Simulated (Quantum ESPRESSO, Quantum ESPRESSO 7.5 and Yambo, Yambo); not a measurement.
**A GW chain in Yambo: GeH (chair-type functionalised monolayer)**

Wanted: ground state, empty states, screening and self-energy for GeH (chair-type functionalised monolayer).

Method: PBE and many-body steps on it, plane waves, in Quantum ESPRESSO 7.5 and Yambo 5.3.0.

## Step 1: Starting point

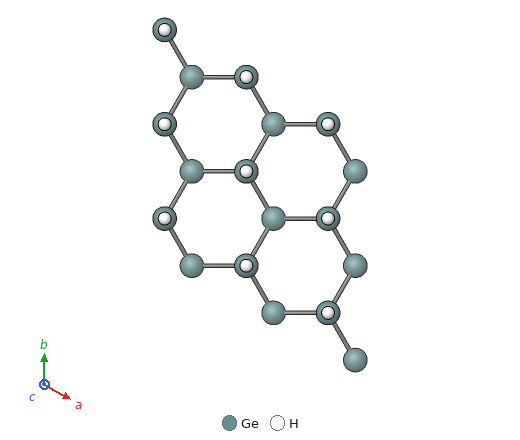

The cell as given, from above (germanium teal, hydrogen white). 3×3×1 cells are drawn.

The cell holds 4 atoms: 2 Ge and 2 H. Its edges and angles: a = 4.071 Å, b = 4.071 Å, c = 17.000 Å, α = 90.0°, β = 90.0°, γ = 120.0°. Vacuum lies along c.

The structure was relaxed with PBE. The runs that relaxed it are not among those shown.

## Step 2: Ground state

This step: Quantum ESPRESSO 7.5; DFT, PBE, plane waves, norm-conserving pseudopotentials.

The ground-state density comes first.

pw.in reads:

```
&control
  calculation = 'scf'
  prefix = 'x'
  outdir = 'o'
  pseudo_dir = 'pseudo'
/
&system
  ibrav = 0
  nat = 4
  ntyp = 2
  ecutwfc = 116.0
  nbnd = 29
  force_symmorphic = .true.
/
&electrons
  conv_thr = 1e-10
  electron_maxstep = 80
  mixing_beta = 0.5
/
ATOMIC_SPECIES
  Ge 72.63 Ge.upf
  H 1.008 H.upf
CELL_PARAMETERS angstrom
  4.0708848537 0.0000000001 0.0000000000
  -2.0354424269 3.5254896992 0.0000000000
  0.0000000000 0.0000000000 17.0000000000
ATOMIC_POSITIONS crystal
  Ge 0.3333333333 0.6666666667 0.5216105840
  Ge 0.6666666667 0.3333333333 0.4783894160
  H 0.3333333333 0.6666666667 0.6128565588
  H 0.6666666667 0.3333333333 0.3871434412
K_POINTS automatic
  9 9 1 0 0 0
```

Command:

```bash
$ OMP_NUM_THREADS=1 mpirun -n 8 pw.x -nk 8 -in pw.in > pw.out
```

The log of the run:

```text
Program PWSCF v.7.5 starts

     This program is part of the open-source Quantum ESPRESSO suite
     for quantum simulation of materials; please cite
         "P. Giannozzi et al., J. Phys.:Condens. Matter 21 395502 (2009);
         "P. Giannozzi et al., J. Phys.:Condens. Matter 29 465901 (2017);
         "P. Giannozzi et al., J. Chem. Phys. 152 154105 (2020);
     in publications or presentations arising from this work. More details at
     Message from routine setup:
     using ibrav=0 with symmetry is DISCOURAGED, use correct ibrav instead

     G-vector sticks info

     bravais-lattice index     =            0
     lattice parameter (alat)  =       7.6929  a.u.
     unit-cell volume          =    1646.4699 (a.u.)^3
     number of atoms/cell      =            4
     number of atomic types    =            2
     number of electrons       =        46.00
     number of Kohn-Sham states=           29
     kinetic-energy cutoff     =     116.0000  Ry
     charge density cutoff     =     464.0000  Ry
     scf convergence threshold =      1.0E-10
     mixing beta               =       0.5000
     number of iterations used =            8  plain     mixing
     Exchange-correlation= PBE
                           (   1   4   3   4   0   0   0)

     celldm(1)=   7.692857  celldm(2)=   0.000000  celldm(3)=   0.000000
     celldm(4)=   0.000000  celldm(5)=   0.000000  celldm(6)=   0.000000

     crystal axes: (cart. coord. in units of alat)
               a(1) = (   1.000000   0.000000   0.000000 )
               a(2) = (  -0.500000   0.866025   0.000000 )
               a(3) = (   0.000000   0.000000   4.175996 )

     reciprocal axes: (cart. coord. in units 2 pi/alat)
               b(1) = (  1.000000  0.577350 -0.000000 )
               b(2) = ( -0.000000  1.154701  0.000000 )
               b(3) = (  0.000000 -0.000000  0.239464 )
     Pseudo is Norm-conserving + core correction, Zval = 22.0
     Generated using ONCVPSP code by D. R. Hamann
     Using radial grid of 1560 points,  6 beta functions with:
     Pseudo is Norm-conserving, Zval =  1.0
     Generated using ONCVPSP code by D. R. Hamann
     Using radial grid of 1166 points,  3 beta functions with:
     Ge               22.00    72.63000     Ge( 1.00)
     H                 1.00     1.00800     H ( 1.00)

     12 Sym. Ops., with inversion, found

   Cartesian axes

     site n.     atom                  positions (alat units)
         1        Ge     tau(   1) = (  -0.0000000   0.5773503   2.1782439  )
         2        Ge     tau(   2) = (   0.5000000   0.2886751   1.9977524  )
         3        H      tau(   3) = (  -0.0000000   0.5773503   2.5592867  )
         4        H      tau(   4) = (   0.5000000   0.2886751   1.6167096  )

     number of k points=    12
                       cart. coord. in units 2pi/alat
        k(    1) = (   0.0000000   0.0000000   0.0000000), wk =   0.0246914
        k(    2) = (  -0.0000000   0.1283001   0.0000000), wk =   0.1481481
        k(    3) = (  -0.0000000   0.2566001   0.0000000), wk =   0.1481481
        k(    4) = (  -0.0000000   0.3849002   0.0000000), wk =   0.1481481
        k(    5) = (  -0.0000000   0.5132002   0.0000000), wk =   0.1481481
        k(    6) = (   0.1111111   0.1924501   0.0000000), wk =   0.1481481
        k(    7) = (   0.1111111   0.3207501   0.0000000), wk =   0.2962963
        k(    8) = (   0.1111111   0.4490502   0.0000000), wk =   0.2962963
        k(    9) = (   0.1111111   0.5773503   0.0000000), wk =   0.1481481
        k(   10) = (   0.2222222   0.3849002   0.0000000), wk =   0.1481481
        k(   11) = (   0.2222222   0.5132002   0.0000000), wk =   0.2962963
        k(   12) = (   0.3333333   0.5773503   0.0000000), wk =   0.0493827

     Dense  grid:   277967 G-vectors     FFT dimensions: (  54,  54, 225)

     Initial potential from superposition of free atoms

     starting charge      45.9983, renormalised to      46.0000
     Starting wfcs are   28 randomized atomic wfcs +    1 random wfcs

     per-process dynamical memory:   184.6 Mb

     Self-consistent Calculation

     iteration #  1     ecut=   116.00 Ry     beta= 0.50

     Threshold (ethr) on eigenvalues was too large:
     Diagonalizing with lowered threshold

     total energy              =   -1120.88443553 Ry
     estimated scf accuracy    <       0.13457470 Ry

     iteration #  2     ecut=   116.00 Ry     beta= 0.50

     total energy              =   -1120.88362212 Ry
     estimated scf accuracy    <       0.01861513 Ry

     iteration #  3     ecut=   116.00 Ry     beta= 0.50

     total energy              =   -1120.88506149 Ry
     estimated scf accuracy    <       0.00028265 Ry

     iteration #  4     ecut=   116.00 Ry     beta= 0.50

     total energy              =   -1120.88508326 Ry
     estimated scf accuracy    <       0.00004420 Ry

     iteration #  5     ecut=   116.00 Ry     beta= 0.50

     total energy              =   -1120.88508683 Ry
     estimated scf accuracy    <       0.00000088 Ry

     iteration #  6     ecut=   116.00 Ry     beta= 0.50

     total energy              =   -1120.88508701 Ry
     estimated scf accuracy    <       0.00000006 Ry

     iteration #  7     ecut=   116.00 Ry     beta= 0.50

     total energy              =   -1120.88508702 Ry
     estimated scf accuracy    <          4.8E-09 Ry

     iteration #  8     ecut=   116.00 Ry     beta= 0.50

     total energy              =   -1120.88508703 Ry
     estimated scf accuracy    <          1.6E-10 Ry

     iteration #  9     ecut=   116.00 Ry     beta= 0.50

     End of self-consistent calculation

          k = 0.0000 0.0000 0.0000 ( 34725 PWs)   bands (ev):

  -165.0924-165.0908-112.2398-112.2398-112.2310-112.2310-112.1932-112.1927
   -26.0877 -26.0877 -26.0220 -26.0220 -25.9950 -25.9469 -25.8569 -25.8569
   -25.8402 -25.8402 -13.1279  -8.2700  -4.5254  -2.0911  -2.0911  -1.0819
     1.7735   2.0455   2.0455   2.2589   3.2625

          k =-0.0000 0.1283 0.0000 ( 34697 PWs)   bands (ev):

  -165.0924-165.0909-112.2399-112.2396-112.2313-112.2310-112.1932-112.1927
   -26.0939 -26.0916 -26.0166 -26.0128 -25.9971 -25.9442 -25.8657 -25.8646
   -25.8344 -25.8329 -13.0032  -8.2857  -4.5360  -3.3567  -2.3488   0.0220
     1.8120   1.9049   2.5005   2.5363   3.4339

          k =-0.0000 0.2566 0.0000 ( 34731 PWs)   bands (ev):

  -165.0923-165.0910-112.2400-112.2391-112.2319-112.2308-112.1931-112.1927
   -26.1051 -26.0970 -26.0168 -25.9966 -25.9944 -25.9347 -25.8788 -25.8732
   -25.8305 -25.8238 -12.6374  -8.4263  -4.7491  -4.5389  -2.8572   0.2472
     2.1732   2.3102   3.2626   3.4891   3.5529

          k =-0.0000 0.3849 0.0000 ( 34745 PWs)   bands (ev):

     [... further k-points ...]

     highest occupied, lowest unoccupied level (ev):    -2.0911   -1.0819

!    total energy              =   -1120.88508703 Ry
     estimated scf accuracy    <          3.9E-11 Ry

     The total energy is the sum of the following terms:
     one-electron contribution =   -3072.76774460 Ry
     hartree contribution      =    1503.98617189 Ry
     xc contribution           =    -111.50925547 Ry
     ewald contribution        =     559.40574115 Ry

     convergence has been achieved in   9 iterations

     XML data file, charge density, pseudopotentials, collected wavefunctions

=------------------------------------------------------------------------------=
   JOB DONE.
=------------------------------------------------------------------------------=
```

Elapsed: 45 s, on 8 MPI ranks of Arm Neoverse V2, shared host; peak memory 2.1 GiB.

Numbers from this step:

| Property | Result |
| --- | --- |
| total energy | -15250.4185 eV |
| gap | 1.009 eV |
| k of the valence top | 0, 0, 0 |
| k of the conduction bottom | 0, 0, 0 |
| least direct gap | 1.009 eV |

The gap is direct, at Γ.

## Step 3: Bands along the symmetry lines

The cheap functional maps the bands first; the places of the edges decide which points the dearer methods must see.

pw.in reads:

```
&control
  calculation = 'bands'
  prefix = 'x'
  outdir = 'o'
  pseudo_dir = 'pseudo'
/
&system
  ibrav = 0
  nat = 4
  ntyp = 2
  ecutwfc = 116.0
  nbnd = 29
  force_symmorphic = .true.
/
&electrons
  conv_thr = 1e-9
  electron_maxstep = 80
  diago_full_acc = .true.
  diago_thr_init = 5e-6
/
ATOMIC_SPECIES
  Ge 72.63 Ge.upf
  H 1.008 H.upf
CELL_PARAMETERS angstrom
  4.0708848537 0.0000000001 0.0000000000
  -2.0354424269 3.5254896992 0.0000000000
  0.0000000000 0.0000000000 17.0000000000
ATOMIC_POSITIONS crystal
  Ge 0.3333333333 0.6666666667 0.5216105840
  Ge 0.6666666667 0.3333333333 0.4783894160
  H 0.3333333333 0.6666666667 0.6128565588
  H 0.6666666667 0.3333333333 0.3871434412
K_POINTS crystal
  25
  0.00000000 0.00000000 0.00000000 1
  0.06250000 0.00000000 0.00000000 1
  0.12500000 0.00000000 0.00000000 1
  0.18750000 0.00000000 0.00000000 1
  0.25000000 0.00000000 0.00000000 1
  0.31250000 0.00000000 0.00000000 1
  0.37500000 0.00000000 0.00000000 1
  0.43750000 0.00000000 0.00000000 1
  0.50000000 0.00000000 0.00000000 1
  0.47916667 0.04166667 0.00000000 1
  0.45833333 0.08333333 0.00000000 1
  0.43750000 0.12500000 0.00000000 1
  0.41666666 0.16666666 0.00000000 1
  0.39583333 0.20833333 0.00000000 1
  0.37500000 0.25000000 0.00000000 1
  0.35416666 0.29166666 0.00000000 1
  0.33333333 0.33333333 0.00000000 1
  0.29166666 0.29166666 0.00000000 1
  0.25000000 0.25000000 0.00000000 1
  0.20833333 0.20833333 0.00000000 1
  0.16666666 0.16666666 0.00000000 1
  0.12500000 0.12500000 0.00000000 1
  0.08333333 0.08333333 0.00000000 1
  0.04166667 0.04166667 0.00000000 1
  0.00000000 0.00000000 0.00000000 1
```

The log of the run:

```text
[banner, memory and clock lines left out]
Program PWSCF v.7.5 starts

     Atomic positions and unit cell read from directory:
     o/x.save/

     Message from routine setup:
     using ibrav=0 with symmetry is DISCOURAGED, use correct ibrav instead

     G-vector sticks info

     bravais-lattice index     =            0
     lattice parameter (alat)  =       7.6929  a.u.
     unit-cell volume          =    1646.4699 (a.u.)^3
     number of atoms/cell      =            4
     number of atomic types    =            2
     number of electrons       =        46.00
     number of Kohn-Sham states=           29
     kinetic-energy cutoff     =     116.0000  Ry
     charge density cutoff     =     464.0000  Ry
     Exchange-correlation= PBE
                           (   1   4   3   4   0   0   0)

     celldm(1)=   7.692857  celldm(2)=   0.000000  celldm(3)=   0.000000
     celldm(4)=   0.000000  celldm(5)=   0.000000  celldm(6)=   0.000000

     crystal axes: (cart. coord. in units of alat)
               a(1) = (   1.000000   0.000000   0.000000 )
               a(2) = (  -0.500000   0.866025   0.000000 )
               a(3) = (   0.000000   0.000000   4.175996 )

     reciprocal axes: (cart. coord. in units 2 pi/alat)
               b(1) = (  1.000000  0.577350 -0.000000 )
               b(2) = ( -0.000000  1.154701  0.000000 )
               b(3) = (  0.000000 -0.000000  0.239464 )
     Pseudo is Norm-conserving + core correction, Zval = 22.0
     Generated using ONCVPSP code by D. R. Hamann
     Using radial grid of 1560 points,  6 beta functions with:
     Pseudo is Norm-conserving, Zval =  1.0
     Generated using ONCVPSP code by D. R. Hamann
     Using radial grid of 1166 points,  3 beta functions with:
     Ge               22.00    72.63000     Ge( 1.00)
     H                 1.00     1.00800     H ( 1.00)

     12 Sym. Ops., with inversion, found

   Cartesian axes

     site n.     atom                  positions (alat units)
         1        Ge     tau(   1) = (  -0.0000000   0.5773503   2.1782439  )
         2        Ge     tau(   2) = (   0.5000000   0.2886751   1.9977524  )
         3        H      tau(   3) = (  -0.0000000   0.5773503   2.5592867  )
         4        H      tau(   4) = (   0.5000000   0.2886751   1.6167096  )

     number of k points=    25
                       cart. coord. in units 2pi/alat
        k(    1) = (   0.0000000   0.0000000   0.0000000), wk =   0.0800000
        k(    2) = (   0.0625000   0.0360844   0.0000000), wk =   0.0800000
        k(    3) = (   0.1250000   0.0721688   0.0000000), wk =   0.0800000
[...]
[... 13 further rows ...]
        k(   24) = (   0.0416667   0.0721688   0.0000000), wk =   0.0800000
        k(   25) = (   0.0000000   0.0000000   0.0000000), wk =   0.0800000

     Dense  grid:   277967 G-vectors     FFT dimensions: (  54,  54, 225)

     The potential is recalculated from file :
     o/x.save/charge-density

     Starting wfcs are   28 randomized atomic wfcs +    1 random wfcs

     Band Structure Calculation

     End of band structure calculation

          k = 0.0000 0.0000 0.0000 ( 34725 PWs)   bands (ev):

  -165.0924-165.0908-112.2398-112.2398-112.2310-112.2310-112.1932-112.1927
   -26.0877 -26.0877 -26.0219 -26.0219 -25.9950 -25.9469 -25.8568 -25.8568
   -25.8402 -25.8402 -13.1278  -8.2700  -4.5254  -2.0911  -2.0911  -1.0819
     1.7735   2.0456   2.0456   2.2589   3.2625

          k = 0.0625 0.0361 0.0000 ( 34693 PWs)   bands (ev):

  -165.0924-165.0908-112.2398-112.2397-112.2311-112.2310-112.1932-112.1927
   -26.0899 -26.0891 -26.0198 -26.0188 -25.9958 -25.9460 -25.8604 -25.8600
[...]
1.8120   1.8993   2.1986   2.3829   3.3259

          k = 0.1250 0.0722 0.0000 ( 34713 PWs)   bands (ev):

  -165.0923-165.0908-112.2399-112.2395-112.2313-112.2309-112.1931-112.1927
[...]
1.8252   1.9394   2.5903   2.6086   3.4699

[...]
k = 0.0417 0.0722 0.0000 ( 34675 PWs)   bands (ev):

  -165.0924-165.0908-112.2398-112.2397-112.2311-112.2310-112.1932-112.1927
[...]
1.8255   1.8583   2.2615   2.4079   3.3443

          k = 0.0000 0.0000 0.0000 ( 34725 PWs)   bands (ev):

  -165.0924-165.0908-112.2398-112.2398-112.2310-112.2310-112.1932-112.1927
   -26.0877 -26.0877 -26.0219 -26.0219 -25.9950 -25.9469 -25.8568 -25.8568
   -25.8402 -25.8402 -13.1278  -8.2700  -4.5254  -2.0911  -2.0911  -1.0819
     1.7735   2.0456   2.0456   2.2589   3.2625

     XML data file, pseudopotentials, collected wavefunctions
```

The job ended after 20 s (8 MPI ranks; peak memory 1.8 GiB; 2.4 min of CPU time).

This step gave:

| Property | Result |
| --- | --- |
| gap | 1.009 eV |
| k of the valence top | 0, 0, 0 |
| k of the conduction bottom | 0, 0, 0 |
| least direct gap | 1.009 eV |

The gap is 1.009 eV, as in the run before at this level.

The electronic bands at the labelled points (eV, zero at the top of the highest filled band):

```
point  band 20  band 21  band 22  band 23  band 24  band 25  band 26  band 27
    Γ    -6.18    -2.43     0.00     0.00     1.01     3.86     4.14     4.14
    M    -7.65    -3.56    -2.75    -1.48     1.95     3.84     4.75     6.62
    K    -8.37    -3.17    -3.00    -3.00     4.39     4.59     4.59     6.75
    Γ    -6.18    -2.43     0.00     0.00     1.01     3.86     4.14     4.14
```

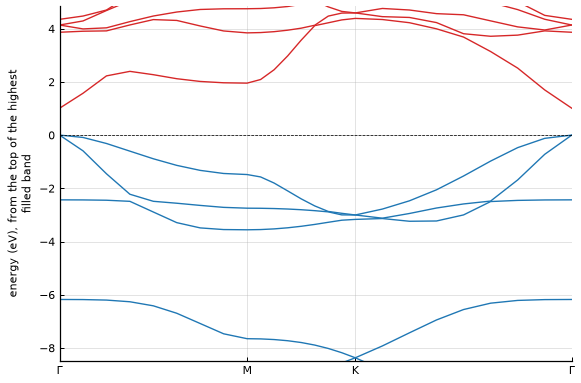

Electronic bands along the path; lines of filled and empty bands in two colours.

(Continued in part 2 of 3.)

[Paths, hosts, dates, memory and timing lines, banners, echoed tables and standing remarks are left out of the program output.]

[Logs are printed without paths, hosts, clocks, repeated set-up lines and the standing remarks that a program may print on its own settings, such as how far it seeks lower states.]

[Runs of the session that timed out or met a known fault of the program may be left out.]

[Hosts, paths, dates, database ids (printed as entryN), source tags and the programs' standing remarks are cut or masked in the printed files.]
